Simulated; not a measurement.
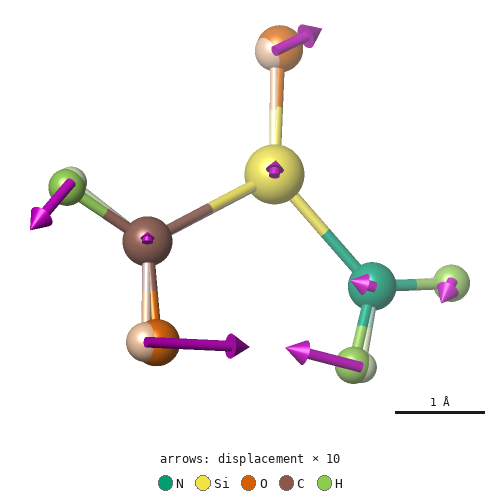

This is a relaxation of CH$_{3}$NO$_{2}$Si. The starting structure is drawn faded, the final one solid; purple arrows show the displacements, 10 times their true length. The two geometries are superimposed by the best rigid fit.

The picture is a ball-and-stick view, seen at a tilt.

The run was meant to prepare an end point of a later path (hydrogen shift) calculation, from a guessed geometry; whether the relaxed structure still is that end point isn't judged here.

Theory: RKS CAM-B3LYP-D4/def2-SVP. Set-up: no spin polarisation; force threshold 0.02 eV/Å; at most 50 steps.

Question: Atoms of which element are displaced furthest, and by how much?

Answer: Oxygen: up to 0.13 Å, against 0.09 Å for hydrogen.

Question: What happened in the run?

Answer: An O atom moves most after the best rigid fit: 0.13 Å. By element the largest moves are O 0.13 Å, H 0.09 Å, N 0.03 Å, Si 0.02 Å, C 0.01 Å. Near-neighbour distances that change, for instance: O–Si 1.506 → 1.524 Å, N–Si 1.690 → 1.677 Å, C–H 1.110 → 1.119 Å, H–N 1.008 → 1.016 Å. Among the angles between lasting bonds that change: Si–C–O 124.7° → 118.6°, Si–C–H 115.7° → 120.5°, Si–N–H 122.1° → 119.7°. After 5 accepted moves (6 points after the start) the energy has fallen by 1.15 kcal/mol. The largest force component goes from 1.7 to 0.012 eV/Å. The line search rejected the trial step at point 5 of the run, counted from 0. Cost: 31 s on 2 threads of Intel(R) Xeon(R) Platinum 8488C (Sapphire Rapids) (shared host), peak memory 0.22 GiB.
